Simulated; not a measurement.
System: the polonium ion Po⁵²⁺, configuration [Ar] 3d10 4s2 4p1 5p1 (high spin). The calculation used the in-house radial solver at this level: scalar-relativistic Kohn-Sham, r2SCAN, spin-polarised, spherical densities, finite nucleus.

```
Z 84
configuration [Ar] 3d10 4s2 4p1 5p1 5s0 4d0 4f0 6p0
relativity scalar-relativistic
functional r2scan,r2scan
spin polarised
nucleus finite rms 5.5628 fm
c 137.035999084
```

Launched within a batch that task.json describes:
```bash
python run_ks.py task.json out
```

Wanted: the number of electrons inside radius r (solid) and the radial density 4πr²ρ (dashed).

The count levels off at 32 electrons. Half of them lie within 0.128 bohr, 90 % within 0.303 bohr and 99 % within 0.668 bohr. The radial density has minima at 0.0202 and 0.0886 bohr, where the count stands at 1.9 and 11.0; these part the shells that the density resolves.

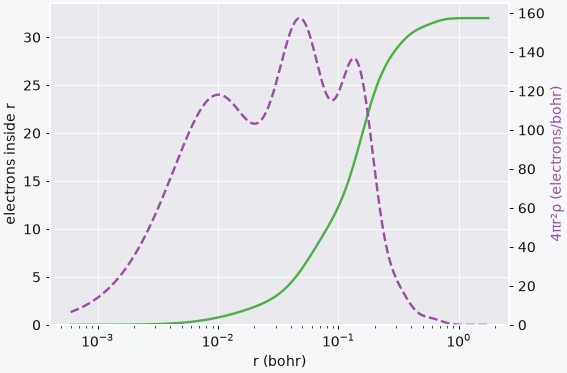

Time and hardware: the run behind this took 0.17 s of wall time on one thread (processor not recorded).
